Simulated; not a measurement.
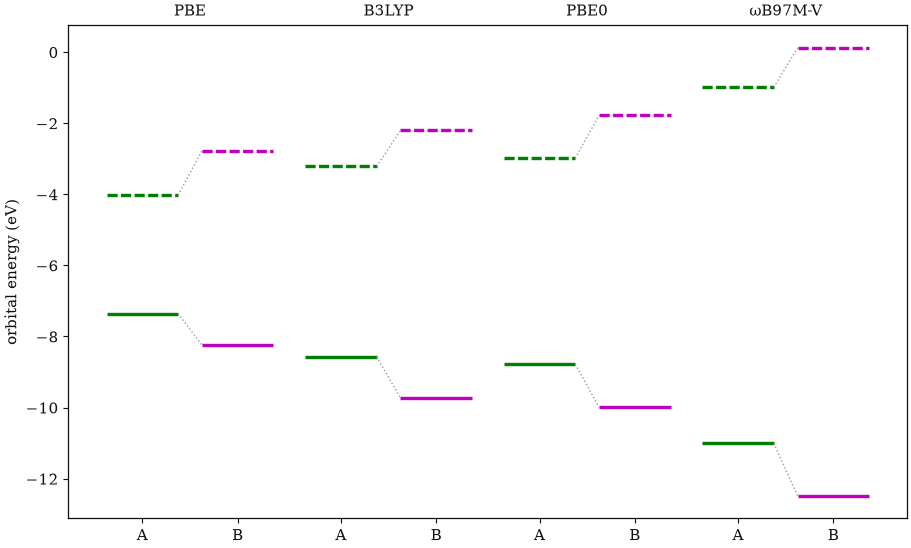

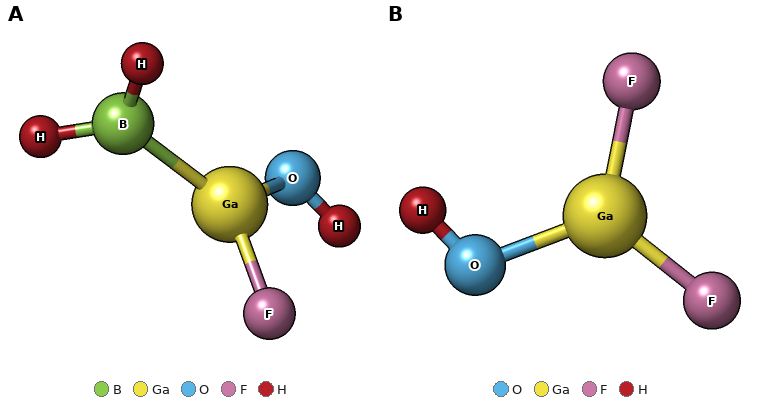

One change: A, GaBH₃OF (SMILES [BH2][Ga]([OH])[F]), becomes B, GaHOF₂ (SMILES [OH][Ga]([F])[F]). BH₂ on Ga is replaced by F. HOMO (solid) and LUMO (dashed) computed in def2-TZVPP at PBE0-D4/def2-TZVP geometries, both minima by their frequencies, gas phase. Empty levels above zero depend strongly on the basis.

### What does the change do to HOMO and LUMO?

PBE: the HOMO falls by 0.88 eV, the LUMO rises by 1.25 eV, and the separation goes from 3.33 to 5.46 eV. B3LYP: the HOMO falls by 1.15 eV, the LUMO rises by 1.01 eV, and the separation goes from 5.37 to 7.53 eV. PBE0: the HOMO falls by 1.21 eV, the LUMO rises by 1.20 eV, and the separation goes from 5.80 to 8.21 eV. ωB97M-V: the HOMO falls by 1.48 eV, the LUMO rises by 1.11 eV, and the separation goes from 10.02 to 12.61 eV.

### Do the functionals agree on the effect?

They agree on the direction for both levels; the HOMO shift lies between −1.48 and −0.88 eV and the LUMO shift between 1.01 and 1.25 eV, while the separations themselves differ by up to 7.1 eV between functionals.
